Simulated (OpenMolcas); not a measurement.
Single-point calculation, with input and output: CH9CuN4 (charge +1) (part 2 of 2)

The same run, continued: CH9CuN4, charge +1, multiplicity 2; CASPT2/ANO-R1, sfX2C (OpenMolcas 26.06). The geometry comes from this level: GFN2-xTB.

Geometry of the input (Å):
```
Cu 0.0036  -0.3073  0.0174
N  2.1153  -0.2956  -0.0308
H  2.4880  0.2434  -0.8062
H  2.4287  -1.2567  -0.1428
H  2.5100  0.0552  0.8366
N  0.0029  1.8268  0.0055
H  -0.7611  2.2029  0.5624
H  -0.1026  2.1804  -0.9431
H  0.8661  2.2130  0.3814
N  -2.1117  -0.2844  0.0055
H  -2.5074  0.3456  -0.6850
H  -2.4794  -0.0445  0.9210
H  -2.4297  -1.2252  -0.2135
C  -0.0060  -2.2555  0.0447
N  -0.0167  -3.3982  0.0470
```

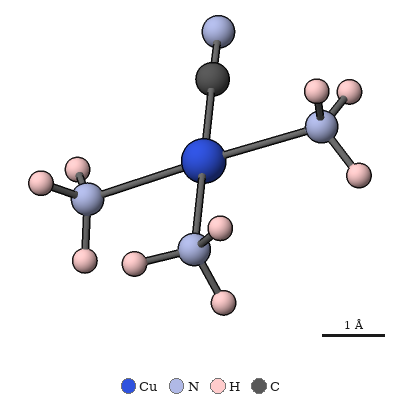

Fig. 1: The structure as given in the input (ball-and-stick view, seen at a tilt). Sticks mark near contacts.

### Output, continued
```
      Number of CSFs                             8
      Number of determinants                     8
      Number of root(s) required                 1
      Root chosen for geometry opt.              1
      CI root used                               1

      highest root included in the CI            1
      max. size of the explicit Hamiltonian      8
--

++    Optimization specifications:
      ----------------------------

      RASSCF algorithm: LK RI/DF
      Maximum number of macro iterations       200
      Maximum number of SX iterations          100
      Threshold for RASSCF energy            1.000E-08
      Threshold for max MO rotation          1.000E-01
      Threshold for max BLB element          1.000E-04
      Level shift parameter                  5.000E-01
      Make Quasi-Newton update
--

      The MO-coefficients are taken from the file:
      step2.RasOrb
      Title: RASSCF average (pseudo-natural) orbitals

      Total molecular charge    1.00

      ************************************************************************************************************************
      *                                            Wave function control section                                             *
      ************************************************************************************************************************

                                         RASSCF iterations: Energy and convergence statistics
                                         ----------------------------------------------------

          iter iter root      energy       change     param      element    value   shift minimum  type update hh:mm:ss
 Nr of preliminary CI iterations:   1
      Total energies have been shifted. Add                -1000.00 au
        1   1   25    1  -914.17264933    0.00E+00  -1.87E-02   31 117 1 -1.18E-01*  0.28   0.00    SX    NO    0:00:02
        2   1    8    1  -914.19433067   -2.17E-02* -1.83E-01*  14 121 1 -8.35E-02*  0.14   0.00    SX    NO    0:00:01
        3   1    8    1  -914.19530576   -9.75E-04*  1.77E-01*  14 121 1  7.62E-02*  0.26   0.00    SX    NO    0:00:01
        4   1   20    1  -914.19868678   -3.38E-03* -5.13E-02   14 121 1 -6.69E-02*  0.15   0.00    SX    NO    0:00:01
        5   1   20    1  -914.19976855   -1.08E-03* -2.20E-02   14 121 1  6.03E-02*  0.24   0.52    LS   YES    0:00:01
        6   1   16    1  -914.20380533   -4.04E-03* -1.38E-02   12 144 1 -5.78E-03*  0.20   1.08    QN   YES    0:00:01
        7   1   20    1  -914.20393488   -1.30E-04* -1.17E-02   13 145 1 -5.17E-03*  0.20   1.26    QN   YES    0:00:01
        8   1   19    1  -914.20396812   -3.32E-05*  2.34E-03   12 144 1  1.50E-03*  0.20   0.80    QN   YES    0:00:01
        9   1   18    1  -914.20397561   -7.49E-06*  1.22E-03   27 114 1 -4.03E-04*  0.20   1.34    QN   YES    0:00:01
       10   1   13    1  -914.20397683   -1.23E-06*  2.61E-04   13 145 1 -4.30E-04*  0.20   1.05    QN   YES    0:00:01
       11   1   11    1  -914.20397693   -9.68E-08* -2.02E-04   13 145 1 -1.56E-04*  0.20   1.11    QN   YES    0:00:01
       12   1    9    1  -914.20397695   -1.59E-08*  1.09E-04   13 145 1  2.43E-05   0.20   0.91    QN   YES    0:00:01
       13   1    8    1  -914.20397695   -3.13E-10  -7.40E-05   30  48 1 -7.49E-06   0.20   0.36    QN   YES    0:00:01
      Convergence after 13 iterations
       14   1    8    1  -914.20397695   -4.38E-10  -7.40E-05   13 145 1 -3.85E-06   0.20   0.36    QN   YES    0:00:01

      ************************************************************************************************************************
                                                      Wave function printout:
                       occupation of active orbitals, and spin coupling of open shells (u,d: Spin up or down)
      ************************************************************************************************************************

      Note: transformation to natural orbitals
      has been made, which may change the order of the CSFs.

      printout of CI-coefficients larger than  0.05 for root  1
      energy=   -1914.203977
      conf/sym  11111111     Coeff  Weight
             4  2222u222  -1.00000 1.00000

      Natural orbitals and occupation numbers for root  1
      sym 1:   2.000000   2.000000   2.000000   2.000000   1.000000   2.000000   2.000000   2.000000

      ************************************************************************************************************************
      *                                                    Final results                                                     *
      ************************************************************************************************************************

++    Final optimization conditions:
      ------------------------------

      Average CI energy                           -1914.20397695
      RASSCF energy for state  1                  -1914.20397695
      Super-CI energy                                -0.00000000
      RASSCF energy change                           -0.00000000
      Max change in MO coefficients               6.924E-05
      Max non-diagonal density matrix element    -7.395E-05
      Maximum BLB matrix element                 -3.851E-06
      (orbital pair  13, 145 in symmetry   1)
      Norm of electronic gradient            2.391E-05
--

      Final state energy(ies):
      ------------------------

::    RASSCF root number  1 Total energy:  -1914.20397695
      Von Neumann Entropy (Root   1) =  0.50000

      Mulliken population analysis for root number:  1
      -----------------------------------------------

++    Molecular charges:
      ------------------

      Mulliken charges per centre
      ---------------------------

                CU1     N2      H3      H4      H5      N6      H7      H8      H9      N10     H11     H12
      Total   27.5843  7.6907  0.7463  0.7068  0.7431  7.6665  0.7372  0.7372  0.7380  7.6894  0.7484  0.7409

      N-E      1.4157 -0.6907  0.2537  0.2932  0.2569 -0.6665  0.2628  0.2628  0.2620 -0.6894  0.2516  0.2591

                H13     C14     N15
      Total    0.7083  6.5554  7.2076

      N-E      0.2917 -0.5554 -0.2076

      Total electronic charge=   71.000000

      Total            charge=    1.000000
--

      Expectation values of various properties for root number:  1
      -----------------------------------------------------------

++    Molecular properties:
      ---------------------

      Charge (e):
                      =    1.0000
      Dipole Moment (debye):
      Origin of the operator (angstrom)=    0.0002   -0.5126    0.0137
                   X=  4.9516E-02               Y=  1.1776E+01               Z= -1.8622E-01           Total=  1.1777E+01
      Center of Charge (angstrom)
                     X=    0.01046238               Y=    1.93898929               Z=   -0.02505366
      Quadrupole Moment (debye*angstrom):
      Origin of the operator (angstrom)=    0.0002   -0.5126    0.0137
                  XX= -1.8978E+01              XY= -1.3155E-01              XZ= -1.6443E-01              YY= -4.3106E+01
                  YZ=  1.6537E-01              ZZ= -3.7786E+01
      In traceless form (debye*angstrom)
                  XX=  2.1468E+01              XY= -1.9733E-01              XZ= -2.4664E-01              YY= -1.4725E+01
                  YZ=  2.4806E-01              ZZ= -6.7439E+00
--

      Mulliken spin population analysis for root number:  1
      ---------------------------------------------------

++    Molecular charges:
      ------------------

      Mulliken spin population per centre
      ---------------------------

                CU1     N2      H3      H4      H5      N6      H7      H8      H9      N10     H11     H12
      Total    0.9073  0.0233 -0.0005 -0.0018 -0.0007  0.0127 -0.0000 -0.0000 -0.0000  0.0231 -0.0004 -0.0007

                H13     C14     N15
      Total   -0.0017  0.0368  0.0027

      Total electronic spin=    1.000000
--

      LoProp population analysis for root number:  1
      -----------------------------------------------

++    LoProp analysis:
      ----------------

++    Static properties:
      ------------------

      LoProp Charges per center

                   CU1      N2       H3       H4       H5       N6       H7       H8       H9       N10
      Nuclear     29.0000   7.0000   1.0000   1.0000   1.0000   7.0000   1.0000   1.0000   1.0000   7.0000
      Electronic -27.6950  -7.9726  -0.6412  -0.6172  -0.6393  -7.9569  -0.6339  -0.6314  -0.6353  -7.9728

      Total        1.3050  -0.9726   0.3588   0.3828   0.3607  -0.9569   0.3661   0.3686   0.3647  -0.9728

                   H11      H12      H13      C14      N15
      Nuclear      1.0000   1.0000   1.0000   6.0000   7.0000
      Electronic  -0.6432  -0.6373  -0.6176  -6.5341  -7.1721

      Total        0.3568   0.3627   0.3824  -0.5341  -0.1721
--

      Natural Bond Order analysis for root number:  1

++    Natural Bond Order analysis
      ---------------------------
      Based on LoProp computed density
      -------------------------------------------------------------------------------------
      Atom A       Atom B       Bond Order
      -------------------------------------------------------------------------------------
      NBO located      1.019 non-bonded electrons on atom CU1
      NBO located      0.990 non-bonded electrons on atom CU1
      NBO located      0.992 non-bonded electrons on atom CU1
      NBO located      0.995 non-bonded electrons on atom CU1
      NBO located      0.996 non-bonded electrons on atom CU1
      NBO located      0.998 non-bonded electrons on atom CU1
      NBO located      0.998 non-bonded electrons on atom CU1
      NBO located      1.000 non-bonded electrons on atom CU1
      NBO located      1.000 non-bonded electrons on atom CU1
      NBO located      1.000 non-bonded electrons on atom CU1
      NBO located      1.000 non-bonded electrons on atom CU1
      NBO located      1.000 non-bonded electrons on atom CU1
      NBO located      1.000 non-bonded electrons on atom CU1
      NBO located      0.999 non-bonded electrons on atom N2
      NBO located      0.974 non-bonded electrons on atom N2
      NBO located      0.974 non-bonded electrons on atom N2
      NBO located      0.999 non-bonded electrons on atom N6
      NBO located      0.971 non-bonded electrons on atom N6
      NBO located      0.971 non-bonded electrons on atom N6
      NBO located      0.999 non-bonded electrons on atom N10
      NBO located      0.974 non-bonded electrons on atom N10
      NBO located      0.974 non-bonded electrons on atom N10
      NBO located      0.992 non-bonded electrons on atom C14
      NBO located      0.998 non-bonded electrons on atom N15
      The remaining   15.971 electrons are to be considered as diffuse
--

--

      Average orbitals are written to the RASORB file
      Natural orbitals for root   1 are written to the RASORB.1 file
      Spin density orbitals for root   1 are written to the SPDORB.1 file

--- Stop Module: rasscf /rc=_RC_ALL_IS_WELL_ ---
--- Module rasscf spent 19 seconds ---

--- Start Module: caspt2 ---

                                              &CASPT2

                       available to each process: 1.9 GB of memory, 1 thread

++    Wave function specifications:
      -----------------------------

      Number of closed shell electrons          34
      Number of electrons in active shells      15
      Max number of holes in RAS1 space          0
      Max number of electrons in RAS3 space      0
      Number of inactive orbitals               17
      Number of active orbitals                  8
      Number of secondary orbitals             110
      Spin quantum number                      0.5
      State symmetry                             1
      Number of CSFs                             8
      Number of CASSCF root(s) available         1
      CASPT2 state passed to geometry opt.       1
      A file JOBMIX will be created
      This is a CASSCF or RASSCF reference function
--

++    Orbital specifications:
      -----------------------

      Symmetry species                           1
                                                 a
      Frozen orbitals                           11
      Inactive orbitals                         17
      Active orbitals                            8
      Secondary orbitals                       110
      Deleted orbitals                           0
      Number of basis functions                146
--

++    CASPT2 specifications:
      ----------------------

      Type of calculation                        SS-CASPT2
      Fock operator                              state-specific
      IPEA shift                                 0.00
      Real shift                                 0.00
      Imaginary shift                            0.10
      The input orbitals will be transformed to quasi-canonical
--

--------------------------------------------------------------------------------
 Estimated memory requirements:
  POLY3 :                   252318
  RHS:                     2191030
  SIGMA :                  3571120
  PRPCTL:                        0
 Available workspace:    232469994

++ CASPT2 computation for group   1

********************************************************************************
 Multi-State initialization phase begins for group   1
--------------------------------------------------------------------------------
********************************************************************************
 Compute H0 matrices for state    1
--------------------------------------------------------------------------------
--------------------------------------------------------------------------------
 H0 matrices have been computed.

********************************************************************************
  CASPT2 EQUATION SOLUTION
--------------------------------------------------------------------------------

  Total nr of CASPT2 parameters:
   Before reduction:     4350645
   After  reduction:     3845287

 Variance of |WF0>:       7.5314754298

 The contributions to the second order correlation energy in atomic units.
-----------------------------------------------------------------------------------------------------------------------------
  IT.      VJTU        VJTI        ATVX        AIVX        VJAI        BVAT        BJAT        BJAI        TOTAL       RNORM
-----------------------------------------------------------------------------------------------------------------------------
   1    -0.000000    0.000000   -0.011011   -0.034999   -0.010947   -0.435368   -0.313424   -0.610256   -1.416005    0.012149
   2    -0.000000    0.000000   -0.011061   -0.035135   -0.010987   -0.437031   -0.314125   -0.610484   -1.418824    0.001947
   3    -0.000000    0.000000   -0.011065   -0.035139   -0.010986   -0.437059   -0.314129   -0.610458   -1.418835    0.000251
   4    -0.000000    0.000000   -0.011064   -0.035138   -0.010985   -0.437042   -0.314111   -0.610451   -1.418791    0.000038
   5    -0.000000    0.000000   -0.011064   -0.035138   -0.010985   -0.437041   -0.314111   -0.610451   -1.418790    0.000005
   6    -0.000000    0.000000   -0.011064   -0.035138   -0.010985   -0.437042   -0.314111   -0.610451   -1.418791    0.000001
-----------------------------------------------------------------------------------------------------------------------------

  FINAL CASPT2 RESULT:

      Reference energy:       -1914.2039769473
      E2 (Non-variational):      -1.4187909382
      Shift correction:          -0.0013058409
      E2 (Variational):          -1.4200967791
      Total energy:           -1915.6240737265
      Residual norm:              0.0000002323
      Reference weight:           0.72797

      Contributions to the CASPT2 correlation energy
      Active & Virtual Only:         -0.4481059081
      One Inactive Excited:          -0.3492487081
      Two Inactive Excited:          -0.6214363220

++ Denominators, etc.
--------------------------------------------------------------------------------------------------------------
 Report on small energy denominators, large coefficients, and large energy contributions.
CASE  SYMM ACTIVE-MIX  NON-ACTIVE INDICES          DENOMINATOR     RHS VALUE       COEFFICIENT     CONTRIBUTION
ATVX     1  Mu1.0001  Se1.037                       0.27236788      0.00007048     -0.00123354     -0.00000009
BVATP    1  Mu1.0004  Se1.047 Se1.045               1.29019206      0.03287345     -0.02534397     -0.00083314
BVATP    1  Mu1.0004  Se1.047 Se1.047               1.31783842     -0.07222412      0.05453426     -0.00393869
BVATP    1  Mu1.0005  Se1.049 Se1.047               1.41649153     -0.06274558      0.04580928     -0.00287433
BVATP    1  Mu1.0005  Se1.049 Se1.049               1.45834907      0.03707712     -0.02625541     -0.00097348
BVATP    1  Mu1.0007  Se1.049 Se1.049               1.51514394     -0.09037964      0.06375569     -0.00576222
BVATP    1  Mu1.0004  Se1.080 Se1.047               2.21511726      0.05741157     -0.02587831     -0.00148571
BVATM    1  Mu1.0004  Se1.049 Se1.047               1.41649162     -0.10453880      0.07635935     -0.00798251
BVATM    1  Mu1.0004  Se1.051 Se1.049               1.67213475      0.04427810     -0.02724070     -0.00120617
BVATM    1  Mu1.0004  Se1.080 Se1.049               2.31377046     -0.06480468      0.02862273     -0.00185489
BVATM    1  Mu1.0023  Se1.143 Se1.142              11.63236535      0.31528516     -0.02708468     -0.00853940
--

   (Skipping property calculation,
    use PROP keyword to activate)
--

  Total CASPT2 energies:
::    CASPT2 Root  1     Total energy:  -1915.62407373

  A NEW JOBIPH FILE NAMED 'JOBMIX' IS PREPARED.
********************************************************************************
--- Stop Module: caspt2 /rc=_RC_ALL_IS_WELL_ ---
--- Module caspt2 spent 12 seconds ---

.##################.
.# Happy landing! #.
.##################.

    Timing: Wall=44.95 User=42.65 System=2.28
```

### Results in brief

```json
{"quantity": "outcome", "value": "converged"}
{"quantity": "total energy", "value": "−1915.624074 hartree"}
{"quantity": "CASSCF energy", "value": "−1914.203977 hartree"}
{"quantity": "basis functions", "value": "146"}
{"quantity": "hardware", "value": "1 thread of Arm Neoverse V1, 24 GiB of memory available, shared host"}
{"quantity": "wall time", "value": "45 s"}
{"quantity": "peak memory", "value": "0.21 GiB"}
```
